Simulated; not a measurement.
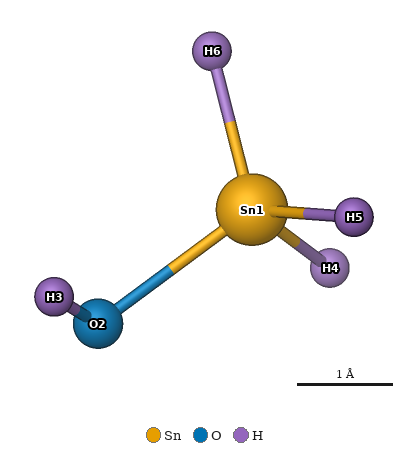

Figure 1. The structure as given in the input (ball-and-stick view, seen at a tilt; atoms are numbered from 1 in the order of the input). Sticks mark near contacts. Bond lengths as drawn: H–O 0.96 Å, H–Sn 1.73 to 1.78 Å and O–Sn 2.03 Å.

# Run report: SnH₄O, molecular dynamics (part 1 of 2)

SnH₄O, computed with RKS PBE/def2-SVP.

It belongs to a series of runs on one base structure; here: dynamics from the last frame of an earlier run. Figures and captions count atoms from 1; the log counts them from 0 in places.

### Input file
```yaml
crystal:
  periodic: [false, false, false]
  atoms:
    - { symbol: Sn, position_ang: [-0.008825, -0.008952, -0.019863] }
    - { symbol: O, position_ang: [0.085516, -0.291267, 1.985141] }
    - { symbol: H, position_ang: [-0.815091, -0.291012, 2.311574] }
    - { symbol: H, position_ang: [1.692628, 0.020117, -0.535905] }
    - { symbol: H, position_ang: [-0.81234, 1.499499, -0.448469] }
    - { symbol: H, position_ang: [-0.880766, -1.262822, -0.831244] }
basis:
  gaussian: { orbitals: def2-SVP }
hamiltonian:
  xc: pbe
md:
  timestep: 1.0
  n_steps: 166
  ensemble: nve
  temperature: 700.0
  initial_velocities: maxwell_boltzmann
  seed: 900987
  masses: [{ species: H, mass: 3.016 }]
```

Hardware: 1 thread of Arm Neoverse V1, 24 GiB of memory available, shared host.

Launch command:
```bash
dft run input.yaml --threads 1 --pin off --max-ram 2048MiB --backend cpu --events-out ev --progress --plain --runs-dir out
```

### Log
```
Engine: dft, aarch64-unknown-linux-gnu
Functional definition: PBE
  parameter kappa = 0.804
  parameter beta = 0.06672455060314922
  exchange = pbe_x(kappa = kappa, mu = beta*pi^2/3)
  correlation = pbe_c(beta = beta)
666 factors; their error is unknown
mean field evaluation 1: about -7932.4158 eV, gradient 5.8e1 eV
mean field evaluation 2: about -7849.6327 eV, gradient 1.8e2 eV
mean field evaluation 4: about -7938.4832 eV, gradient 8.3e0 eV
mean field evaluation 8: about -7938.7196 eV, gradient 1.6e-1 eV
mean field evaluation 16: about -7938.7090 eV, gradient 5.0e-5 eV
mean field -7938.70898237 eV, -291.7421740520 hartree, gradient 5.0e-5 eV, S^2 0.000000; 0 other end points of the search recorded, 0 dependent functions left out
the calculation of the forces begins
reference -7938.70901989 eV, -291.7421754308 hartree; 17, 17 occupied and 43, 43 virtual orbitals, 666 factors
md step     0: t =     0.00 fs  T =   700.0 K  F+E_penalty+E_count = -7938.70898237 eV  E_kin = 0.361928 eV  conserved = -7938.34705438 eV  (24 SCF iters)
these checks for a lower state are left out or cut short: starts, cluster_reference, orbital_swaps, neighbouring_geometries, increment
666 factors; their error is unknown
mean field -7938.67821506 eV, -291.7410433742 hartree, gradient 1.1e-5 eV, S^2 0.000000; 0 other end points of the search recorded, 0 dependent functions left out
the calculation of the forces begins
reference -7938.67825255 eV, -291.7410447517 hartree; 17, 17 occupied and 43, 43 virtual orbitals, 666 factors
md step     1: t =     1.00 fs  T =   642.2 K  F+E_penalty+E_count = -7938.67821506 eV  E_kin = 0.332038 eV  conserved = -7938.34617724 eV  (24 SCF iters)
[... from here on the SCF iterations and repeated set-up lines of each step are left out, up to the last step ...]
md step     2: t =     2.00 fs  T =   576.9 K  F+E_penalty+E_count = -7938.64393641 eV  E_kin = 0.298302 eV  conserved = -7938.34563482 eV  (24 SCF iters)
md step     3: t =     3.00 fs  T =   519.2 K  F+E_penalty+E_count = -7938.61424770 eV  E_kin = 0.268472 eV  conserved = -7938.34577561 eV  (25 SCF iters)
md step     4: t =     4.00 fs  T =   466.5 K  F+E_penalty+E_count = -7938.58740935 eV  E_kin = 0.241187 eV  conserved = -7938.34622208 eV  (25 SCF iters)
md step     5: t =     5.00 fs  T =   407.6 K  F+E_penalty+E_count = -7938.55711804 eV  E_kin = 0.210759 eV  conserved = -7938.34635897 eV  (25 SCF iters)
md step     6: t =     6.00 fs  T =   339.3 K  F+E_penalty+E_count = -7938.52140134 eV  E_kin = 0.175419 eV  conserved = -7938.34598275 eV  (25 SCF iters)
md step     7: t =     7.00 fs  T =   271.9 K  F+E_penalty+E_count = -7938.48591270 eV  E_kin = 0.140577 eV  conserved = -7938.34533547 eV  (25 SCF iters)
md step     8: t =     8.00 fs  T =   223.9 K  F+E_penalty+E_count = -7938.46056883 eV  E_kin = 0.115786 eV  conserved = -7938.34478274 eV  (26 SCF iters)
md step     9: t =     9.00 fs  T =   211.6 K  F+E_penalty+E_count = -7938.45397121 eV  E_kin = 0.109385 eV  conserved = -7938.34458651 eV  (26 SCF iters)
md step    10: t =    10.00 fs  T =   240.5 K  F+E_penalty+E_count = -7938.46918387 eV  E_kin = 0.124331 eV  conserved = -7938.34485303 eV  (25 SCF iters)
md step    11: t =    11.00 fs  T =   302.6 K  F+E_penalty+E_count = -7938.50198252 eV  E_kin = 0.156446 eV  conserved = -7938.34553698 eV  (25 SCF iters)
md step    12: t =    12.00 fs  T =   377.6 K  F+E_penalty+E_count = -7938.54166808 eV  E_kin = 0.195239 eV  conserved = -7938.34642908 eV  (24 SCF iters)
md step    13: t =    13.00 fs  T =   439.9 K  F+E_penalty+E_count = -7938.57458787 eV  E_kin = 0.227436 eV  conserved = -7938.34715199 eV  (25 SCF iters)
md step    14: t =    14.00 fs  T =   469.6 K  F+E_penalty+E_count = -7938.59012277 eV  E_kin = 0.242821 eV  conserved = -7938.34730226 eV  (24 SCF iters)
md step    15: t =    15.00 fs  T =   463.8 K  F+E_penalty+E_count = -7938.58663241 eV  E_kin = 0.239818 eV  conserved = -7938.34681483 eV  (24 SCF iters)
md step    16: t =    16.00 fs  T =   436.5 K  F+E_penalty+E_count = -7938.57191932 eV  E_kin = 0.225694 eV  conserved = -7938.34622547 eV  (24 SCF iters)
md step    17: t =    17.00 fs  T =   404.1 K  F+E_penalty+E_count = -7938.55510895 eV  E_kin = 0.208913 eV  conserved = -7938.34619612 eV  (25 SCF iters)
md step    18: t =    18.00 fs  T =   368.5 K  F+E_penalty+E_count = -7938.53719207 eV  E_kin = 0.190535 eV  conserved = -7938.34665726 eV  (24 SCF iters)
md step    19: t =    19.00 fs  T =   319.3 K  F+E_penalty+E_count = -7938.51196614 eV  E_kin = 0.165081 eV  conserved = -7938.34688530 eV  (24 SCF iters)
md step    20: t =    20.00 fs  T =   251.2 K  F+E_penalty+E_count = -7938.47630077 eV  E_kin = 0.129879 eV  conserved = -7938.34642210 eV  (25 SCF iters)
md step    21: t =    21.00 fs  T =   177.1 K  F+E_penalty+E_count = -7938.43706764 eV  E_kin = 0.091581 eV  conserved = -7938.34548631 eV  (25 SCF iters)
md step    22: t =    22.00 fs  T =   123.3 K  F+E_penalty+E_count = -7938.40834892 eV  E_kin = 0.063726 eV  conserved = -7938.34462318 eV  (24 SCF iters)
md step    23: t =    23.00 fs  T =   114.3 K  F+E_penalty+E_count = -7938.40337912 eV  E_kin = 0.059115 eV  conserved = -7938.34426373 eV  (24 SCF iters)
md step    24: t =    24.00 fs  T =   161.0 K  F+E_penalty+E_count = -7938.42779090 eV  E_kin = 0.083245 eV  conserved = -7938.34454582 eV  (24 SCF iters)
md step    25: t =    25.00 fs  T =   255.0 K  F+E_penalty+E_count = -7938.47720672 eV  E_kin = 0.131862 eV  conserved = -7938.34534470 eV  (24 SCF iters)
md step    26: t =    26.00 fs  T =   372.6 K  F+E_penalty+E_count = -7938.53901126 eV  E_kin = 0.192646 eV  conserved = -7938.34636514 eV  (23 SCF iters)
md step    27: t =    27.00 fs  T =   483.1 K  F+E_penalty+E_count = -7938.59699661 eV  E_kin = 0.249780 eV  conserved = -7938.34721676 eV  (24 SCF iters)
md step    28: t =    28.00 fs  T =   561.0 K  F+E_penalty+E_count = -7938.63758668 eV  E_kin = 0.290074 eV  conserved = -7938.34751243 eV  (24 SCF iters)
md step    29: t =    29.00 fs  T =   597.0 K  F+E_penalty+E_count = -7938.65579292 eV  E_kin = 0.308690 eV  conserved = -7938.34710250 eV  (24 SCF iters)
md step    30: t =    30.00 fs  T =   601.3 K  F+E_penalty+E_count = -7938.65723347 eV  E_kin = 0.310891 eV  conserved = -7938.34634292 eV  (24 SCF iters)
md step    31: t =    31.00 fs  T =   593.2 K  F+E_penalty+E_count = -7938.65265754 eV  E_kin = 0.306724 eV  conserved = -7938.34593313 eV  (24 SCF iters)
md step    32: t =    32.00 fs  T =   583.5 K  F+E_penalty+E_count = -7938.64786742 eV  E_kin = 0.301671 eV  conserved = -7938.34619689 eV  (24 SCF iters)
md step    33: t =    33.00 fs  T =   565.6 K  F+E_penalty+E_count = -7938.63912664 eV  E_kin = 0.292413 eV  conserved = -7938.34671385 eV  (24 SCF iters)
md step    34: t =    34.00 fs  T =   526.3 K  F+E_penalty+E_count = -7938.61901140 eV  E_kin = 0.272139 eV  conserved = -7938.34687214 eV  (25 SCF iters)
md step    35: t =    35.00 fs  T =   461.8 K  F+E_penalty+E_count = -7938.58525774 eV  E_kin = 0.238769 eV  conserved = -7938.34648847 eV  (24 SCF iters)
md step    36: t =    36.00 fs  T =   382.9 K  F+E_penalty+E_count = -7938.54375943 eV  E_kin = 0.197963 eV  conserved = -7938.34579679 eV  (25 SCF iters)
md step    37: t =    37.00 fs  T =   309.8 K  F+E_penalty+E_count = -7938.50529018 eV  E_kin = 0.160156 eV  conserved = -7938.34513410 eV  (26 SCF iters)
md step    38: t =    38.00 fs  T =   262.2 K  F+E_penalty+E_count = -7938.48031356 eV  E_kin = 0.135568 eV  conserved = -7938.34474590 eV  (26 SCF iters)
md step    39: t =    39.00 fs  T =   251.9 K  F+E_penalty+E_count = -7938.47499482 eV  E_kin = 0.130243 eV  conserved = -7938.34475152 eV  (26 SCF iters)
md step    40: t =    40.00 fs  T =   278.6 K  F+E_penalty+E_count = -7938.48922545 eV  E_kin = 0.144073 eV  conserved = -7938.34515287 eV  (25 SCF iters)
md step    41: t =    41.00 fs  T =   330.4 K  F+E_penalty+E_count = -7938.51665808 eV  E_kin = 0.170837 eV  conserved = -7938.34582148 eV  (25 SCF iters)
md step    42: t =    42.00 fs  T =   387.7 K  F+E_penalty+E_count = -7938.54692392 eV  E_kin = 0.200443 eV  conserved = -7938.34648135 eV  (24 SCF iters)
md step    43: t =    43.00 fs  T =   431.9 K  F+E_penalty+E_count = -7938.57010062 eV  E_kin = 0.223320 eV  conserved = -7938.34678072 eV  (24 SCF iters)
md step    44: t =    44.00 fs  T =   455.4 K  F+E_penalty+E_count = -7938.58201712 eV  E_kin = 0.235464 eV  conserved = -7938.34655277 eV  (24 SCF iters)
md step    45: t =    45.00 fs  T =   464.7 K  F+E_penalty+E_count = -7938.58639819 eV  E_kin = 0.240290 eV  conserved = -7938.34610855 eV  (25 SCF iters)
md step    46: t =    46.00 fs  T =   471.7 K  F+E_penalty+E_count = -7938.58997208 eV  E_kin = 0.243910 eV  conserved = -7938.34606242 eV  (25 SCF iters)
md step    47: t =    47.00 fs  T =   477.6 K  F+E_penalty+E_count = -7938.59357138 eV  E_kin = 0.246952 eV  conserved = -7938.34661892 eV  (24 SCF iters)
md step    48: t =    48.00 fs  T =   468.1 K  F+E_penalty+E_count = -7938.58927187 eV  E_kin = 0.242014 eV  conserved = -7938.34725809 eV  (24 SCF iters)
md step    49: t =    49.00 fs  T =   426.4 K  F+E_penalty+E_count = -7938.56782153 eV  E_kin = 0.220490 eV  conserved = -7938.34733196 eV  (25 SCF iters)
md step    50: t =    50.00 fs  T =   351.1 K  F+E_penalty+E_count = -7938.52819891 eV  E_kin = 0.181512 eV  conserved = -7938.34668703 eV  (24 SCF iters)
md step    51: t =    51.00 fs  T =   260.3 K  F+E_penalty+E_count = -7938.48023924 eV  E_kin = 0.134588 eV  conserved = -7938.34565170 eV  (24 SCF iters)
md step    52: t =    52.00 fs  T =   184.2 K  F+E_penalty+E_count = -7938.43992146 eV  E_kin = 0.095218 eV  conserved = -7938.34470393 eV  (24 SCF iters)
md step    53: t =    53.00 fs  T =   150.5 K  F+E_penalty+E_count = -7938.42201735 eV  E_kin = 0.077795 eV  conserved = -7938.34422247 eV  (25 SCF iters)
md step    54: t =    54.00 fs  T =   173.5 K  F+E_penalty+E_count = -7938.43409431 eV  E_kin = 0.089720 eV  conserved = -7938.34437408 eV  (24 SCF iters)
md step    55: t =    55.00 fs  T =   248.9 K  F+E_penalty+E_count = -7938.47379869 eV  E_kin = 0.128711 eV  conserved = -7938.34508782 eV  (25 SCF iters)
md step    56: t =    56.00 fs  T =   355.6 K  F+E_penalty+E_count = -7938.52992515 eV  E_kin = 0.183846 eV  conserved = -7938.34607946 eV  (25 SCF iters)
md step    57: t =    57.00 fs  T =   464.1 K  F+E_penalty+E_count = -7938.58687882 eV  E_kin = 0.239953 eV  conserved = -7938.34692534 eV  (24 SCF iters)
md step    58: t =    58.00 fs  T =   549.4 K  F+E_penalty+E_count = -7938.63126487 eV  E_kin = 0.284042 eV  conserved = -7938.34722320 eV  (24 SCF iters)
md step    59: t =    59.00 fs  T =   601.6 K  F+E_penalty+E_count = -7938.65792964 eV  E_kin = 0.311052 eV  conserved = -7938.34687806 eV  (24 SCF iters)
md step    60: t =    60.00 fs  T =   628.3 K  F+E_penalty+E_count = -7938.67117986 eV  E_kin = 0.324870 eV  conserved = -7938.34631014 eV  (24 SCF iters)
md step    61: t =    61.00 fs  T =   642.9 K  F+E_penalty+E_count = -7938.67857054 eV  E_kin = 0.332418 eV  conserved = -7938.34615212 eV  (26 SCF iters)
md step    62: t =    62.00 fs  T =   648.8 K  F+E_penalty+E_count = -7938.68199021 eV  E_kin = 0.335442 eV  conserved = -7938.34654810 eV  (24 SCF iters)
md step    63: t =    63.00 fs  T =   635.7 K  F+E_penalty+E_count = -7938.67567769 eV  E_kin = 0.328676 eV  conserved = -7938.34700194 eV  (24 SCF iters)
md step    64: t =    64.00 fs  T =   592.2 K  F+E_penalty+E_count = -7938.65318080 eV  E_kin = 0.306181 eV  conserved = -7938.34699997 eV  (25 SCF iters)
md step    65: t =    65.00 fs  T =   519.0 K  F+E_penalty+E_count = -7938.61480712 eV  E_kin = 0.268322 eV  conserved = -7938.34648508 eV  (25 SCF iters)
md step    66: t =    66.00 fs  T =   431.2 K  F+E_penalty+E_count = -7938.56868759 eV  E_kin = 0.222947 eV  conserved = -7938.34574030 eV  (24 SCF iters)
md step    67: t =    67.00 fs  T =   351.1 K  F+E_penalty+E_count = -7938.52661403 eV  E_kin = 0.181521 eV  conserved = -7938.34509336 eV  (25 SCF iters)
md step    68: t =    68.00 fs  T =   298.1 K  F+E_penalty+E_count = -7938.49888983 eV  E_kin = 0.154123 eV  conserved = -7938.34476709 eV  (25 SCF iters)
md step    69: t =    69.00 fs  T =   282.0 K  F+E_penalty+E_count = -7938.49068290 eV  E_kin = 0.145825 eV  conserved = -7938.34485817 eV  (25 SCF iters)
md step    70: t =    70.00 fs  T =   300.1 K  F+E_penalty+E_count = -7938.50047188 eV  E_kin = 0.155143 eV  conserved = -7938.34532877 eV  (25 SCF iters)
md step    71: t =    71.00 fs  T =   338.2 K  F+E_penalty+E_count = -7938.52080790 eV  E_kin = 0.174838 eV  conserved = -7938.34597003 eV  (25 SCF iters)
md step    72: t =    72.00 fs  T =   378.0 K  F+E_penalty+E_count = -7938.54182589 eV  E_kin = 0.195417 eV  conserved = -7938.34640903 eV  (25 SCF iters)
md step    73: t =    73.00 fs  T =   407.6 K  F+E_penalty+E_count = -7938.55705604 eV  E_kin = 0.210741 eV  conserved = -7938.34631552 eV  (24 SCF iters)
md step    74: t =    74.00 fs  T =   429.9 K  F+E_penalty+E_count = -7938.56810372 eV  E_kin = 0.222291 eV  conserved = -7938.34581236 eV  (24 SCF iters)
md step    75: t =    75.00 fs  T =   458.0 K  F+E_penalty+E_count = -7938.58237501 eV  E_kin = 0.236793 eV  conserved = -7938.34558192 eV  (24 SCF iters)
md step    76: t =    76.00 fs  T =   496.9 K  F+E_penalty+E_count = -7938.60306760 eV  E_kin = 0.256912 eV  conserved = -7938.34615548 eV  (24 SCF iters)
md step    77: t =    77.00 fs  T =   531.0 K  F+E_penalty+E_count = -7938.62172468 eV  E_kin = 0.274553 eV  conserved = -7938.34717126 eV  (24 SCF iters)
md step    78: t =    78.00 fs  T =   533.0 K  F+E_penalty+E_count = -7938.62337411 eV  E_kin = 0.275585 eV  conserved = -7938.34778914 eV  (24 SCF iters)
md step    79: t =    79.00 fs  T =   485.7 K  F+E_penalty+E_count = -7938.59872057 eV  E_kin = 0.251134 eV  conserved = -7938.34758680 eV  (24 SCF iters)
md step    80: t =    80.00 fs  T =   394.7 K  F+E_penalty+E_count = -7938.55080743 eV  E_kin = 0.204061 eV  conserved = -7938.34674597 eV  (24 SCF iters)
md step    81: t =    81.00 fs  T =   284.3 K  F+E_penalty+E_count = -7938.49270878 eV  E_kin = 0.147012 eV  conserved = -7938.34569690 eV  (25 SCF iters)
md step    82: t =    82.00 fs  T =   185.9 K  F+E_penalty+E_count = -7938.44094536 eV  E_kin = 0.096104 eV  conserved = -7938.34484123 eV  (24 SCF iters)
md step    83: t =    83.00 fs  T =   124.9 K  F+E_penalty+E_count = -7938.40902529 eV  E_kin = 0.064562 eV  conserved = -7938.34446316 eV  (25 SCF iters)
md step    84: t =    84.00 fs  T =   112.6 K  F+E_penalty+E_count = -7938.40288937 eV  E_kin = 0.058211 eV  conserved = -7938.34467886 eV  (24 SCF iters)
md step    85: t =    85.00 fs  T =   142.9 K  F+E_penalty+E_count = -7938.41921935 eV  E_kin = 0.073862 eV  conserved = -7938.34535768 eV  (25 SCF iters)
md step    86: t =    86.00 fs  T =   196.5 K  F+E_penalty+E_count = -7938.44769449 eV  E_kin = 0.101597 eV  conserved = -7938.34609786 eV  (24 SCF iters)
md step    87: t =    87.00 fs  T =   253.0 K  F+E_penalty+E_count = -7938.47723339 eV  E_kin = 0.130820 eV  conserved = -7938.34641335 eV  (24 SCF iters)
md step    88: t =    88.00 fs  T =   303.5 K  F+E_penalty+E_count = -7938.50308924 eV  E_kin = 0.156928 eV  conserved = -7938.34616086 eV  (24 SCF iters)
md step    89: t =    89.00 fs  T =   353.4 K  F+E_penalty+E_count = -7938.52855939 eV  E_kin = 0.182744 eV  conserved = -7938.34581507 eV  (24 SCF iters)
md step    90: t =    90.00 fs  T =   409.9 K  F+E_penalty+E_count = -7938.55795360 eV  E_kin = 0.211947 eV  conserved = -7938.34600699 eV  (24 SCF iters)
md step    91: t =    91.00 fs  T =   466.2 K  F+E_penalty+E_count = -7938.58775746 eV  E_kin = 0.241047 eV  conserved = -7938.34671090 eV  (24 SCF iters)
md step    92: t =    92.00 fs  T =   502.5 K  F+E_penalty+E_count = -7938.60708442 eV  E_kin = 0.259798 eV  conserved = -7938.34728644 eV  (24 SCF iters)
md step    93: t =    93.00 fs  T =   502.1 K  F+E_penalty+E_count = -7938.60686400 eV  E_kin = 0.259596 eV  conserved = -7938.34726828 eV  (24 SCF iters)
md step    94: t =    94.00 fs  T =   464.5 K  F+E_penalty+E_count = -7938.58691476 eV  E_kin = 0.240186 eV  conserved = -7938.34672903 eV  (24 SCF iters)
md step    95: t =    95.00 fs  T =   404.7 K  F+E_penalty+E_count = -7938.55528021 eV  E_kin = 0.209266 eV  conserved = -7938.34601390 eV  (24 SCF iters)
md step    96: t =    96.00 fs  T =   343.6 K  F+E_penalty+E_count = -7938.52309944 eV  E_kin = 0.177670 eV  conserved = -7938.34542898 eV  (25 SCF iters)
md step    97: t =    97.00 fs  T =   298.9 K  F+E_penalty+E_count = -7938.49970067 eV  E_kin = 0.154563 eV  conserved = -7938.34513718 eV  (25 SCF iters)
md step    98: t =    98.00 fs  T =   279.7 K  F+E_penalty+E_count = -7938.48980070 eV  E_kin = 0.144621 eV  conserved = -7938.34517953 eV  (25 SCF iters)
md step    99: t =    99.00 fs  T =   284.8 K  F+E_penalty+E_count = -7938.49274945 eV  E_kin = 0.147256 eV  conserved = -7938.34549357 eV  (25 SCF iters)
md step   100: t =   100.00 fs  T =   305.0 K  F+E_penalty+E_count = -7938.50359413 eV  E_kin = 0.157696 eV  conserved = -7938.34589853 eV  (25 SCF iters)
md step   101: t =   101.00 fs  T =   328.7 K  F+E_penalty+E_count = -7938.51606855 eV  E_kin = 0.169960 eV  conserved = -7938.34610880 eV  (25 SCF iters)
md step   102: t =   102.00 fs  T =   350.3 K  F+E_penalty+E_count = -7938.52702460 eV  E_kin = 0.181128 eV  conserved = -7938.34589616 eV  (25 SCF iters)
md step   103: t =   103.00 fs  T =   375.7 K  F+E_penalty+E_count = -7938.53965883 eV  E_kin = 0.194268 eV  conserved = -7938.34539035 eV  (24 SCF iters)
md step   104: t =   104.00 fs  T =   418.0 K  F+E_penalty+E_count = -7938.56128082 eV  E_kin = 0.216132 eV  conserved = -7938.34514932 eV  (25 SCF iters)
md step   105: t =   105.00 fs  T =   482.6 K  F+E_penalty+E_count = -7938.59515401 eV  E_kin = 0.249525 eV  conserved = -7938.34562857 eV  (24 SCF iters)
md step   106: t =   106.00 fs  T =   556.0 K  F+E_penalty+E_count = -7938.63408034 eV  E_kin = 0.287480 eV  conserved = -7938.34660009 eV  (24 SCF iters)
md step   107: t =   107.00 fs  T =   611.6 K  F+E_penalty+E_count = -7938.66364038 eV  E_kin = 0.316243 eV  conserved = -7938.34739748 eV  (24 SCF iters)
md step   108: t =   108.00 fs  T =   627.1 K  F+E_penalty+E_count = -7938.67183070 eV  E_kin = 0.324230 eV  conserved = -7938.34760055 eV  (24 SCF iters)
md step   109: t =   109.00 fs  T =   596.3 K  F+E_penalty+E_count = -7938.65556387 eV  E_kin = 0.308315 eV  conserved = -7938.34724919 eV  (24 SCF iters)
md step   110: t =   110.00 fs  T =   529.7 K  F+E_penalty+E_count = -7938.62045536 eV  E_kin = 0.273853 eV  conserved = -7938.34660197 eV  (25 SCF iters)
md step   111: t =   111.00 fs  T =   446.9 K  F+E_penalty+E_count = -7938.57696389 eV  E_kin = 0.231055 eV  conserved = -7938.34590911 eV  (24 SCF iters)
md step   112: t =   112.00 fs  T =   369.3 K  F+E_penalty+E_count = -7938.53630943 eV  E_kin = 0.190946 eV  conserved = -7938.34536314 eV  (24 SCF iters)
md step   113: t =   113.00 fs  T =   313.6 K  F+E_penalty+E_count = -7938.50725905 eV  E_kin = 0.162149 eV  conserved = -7938.34511047 eV  (24 SCF iters)
md step   114: t =   114.00 fs  T =   287.5 K  F+E_penalty+E_count = -7938.49383894 eV  E_kin = 0.148624 eV  conserved = -7938.34521447 eV  (24 SCF iters)
md step   115: t =   115.00 fs  T =   288.2 K  F+E_penalty+E_count = -7938.49458102 eV  E_kin = 0.149016 eV  conserved = -7938.34556474 eV  (24 SCF iters)
md step   116: t =   116.00 fs  T =   306.8 K  F+E_penalty+E_count = -7938.50448136 eV  E_kin = 0.158624 eV  conserved = -7938.34585758 eV  (25 SCF iters)
md step   117: t =   117.00 fs  T =   336.1 K  F+E_penalty+E_count = -7938.51957709 eV  E_kin = 0.173759 eV  conserved = -7938.34581771 eV  (24 SCF iters)
md step   118: t =   118.00 fs  T =   377.3 K  F+E_penalty+E_count = -7938.54065782 eV  E_kin = 0.195089 eV  conserved = -7938.34556878 eV  (24 SCF iters)
md step   119: t =   119.00 fs  T =   436.0 K  F+E_penalty+E_count = -7938.57103774 eV  E_kin = 0.225404 eV  conserved = -7938.34563339 eV  (25 SCF iters)
md step   120: t =   120.00 fs  T =   508.2 K  F+E_penalty+E_count = -7938.60902331 eV  E_kin = 0.262735 eV  conserved = -7938.34628850 eV  (24 SCF iters)
md step   121: t =   121.00 fs  T =   574.5 K  F+E_penalty+E_count = -7938.64417355 eV  E_kin = 0.297049 eV  conserved = -7938.34712431 eV  (24 SCF iters)
```

The PBE/def2-SVP dynamics run behind this (6 atoms in its input) needed 3.4 min of wall time on one thread of Arm Neoverse V1. The machine was shared with other jobs. The program was a development build.
